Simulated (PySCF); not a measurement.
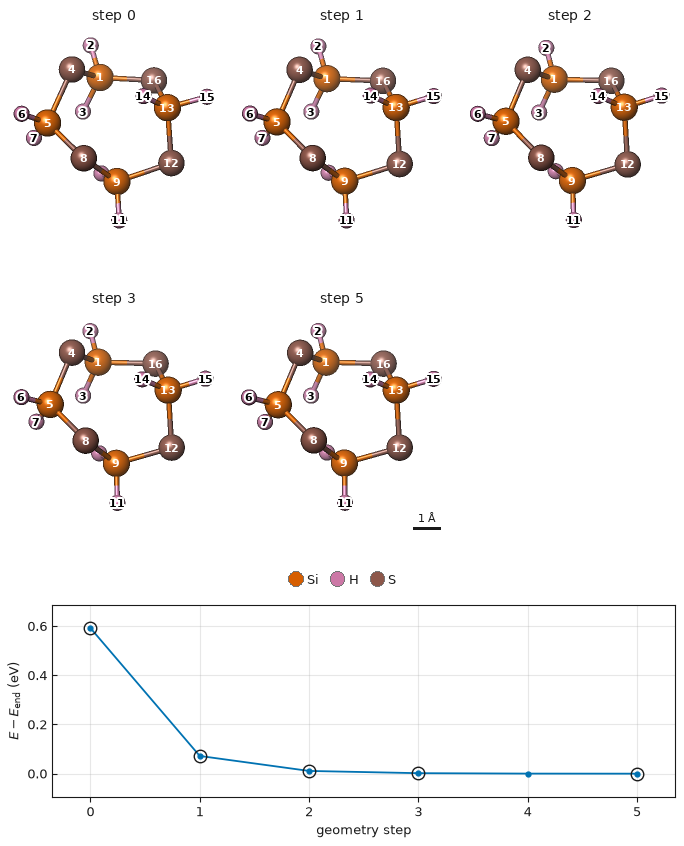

Frames of a relaxation of Si4H8S4, marked on the history of the run. Style: ball-and-stick. Shown at a tilt.

The start comes from GFN2-xTB. Its atoms were then displaced at random by about 0.03 Å.

Level of theory: PBE0-D3(BJ)/def2-SVP geometry optimisation, gas phase (PySCF). 

What happens along the run?

Answer. The largest moves after the best rigid fit, 0.17 Å, are those of H atoms. Largest moves by element: H 0.17 Å, S 0.16 Å, Si 0.12 Å. Some distances before and after: S–Si 2.022 → 2.149 Å, S–Si 2.260 → 2.151 Å, S–Si 2.078 → 2.152 Å, H–Si 1.421 → 1.489 Å. Among the angles between lasting bonds that change: Si–S–Si 109.4° → 101.9°, H–Si–S 100.2° → 107.8°, H–Si–S 109.8° → 104.2°. The energy falls by 0.592 eV in 5 geometry steps. From step 0 to 1: an H atom moves most (0.10 Å), energy −0.520 eV. From step 1 to 2: an H atom moves most (0.07 Å), energy −0.061 eV. From step 2 to 3: an H atom moves most (0.04 Å), energy −0.009 eV. From step 3 to 5: an H atom moves most (0.04 Å), energy −0.002 eV.

```
step  E − E(0), eV
   0        0.0000
   1       -0.5202
   2       -0.5811
   3       -0.5902
   4       -0.5919
   5       -0.5922
```

The PBE0-D3(BJ)/def2-SVP geometry optimisation behind this (16 atoms in its input) needed 1.7 min of wall time on one thread of Intel Xeon 6975P-C, with a peak memory of 1 GiB. The host was shared with other jobs.
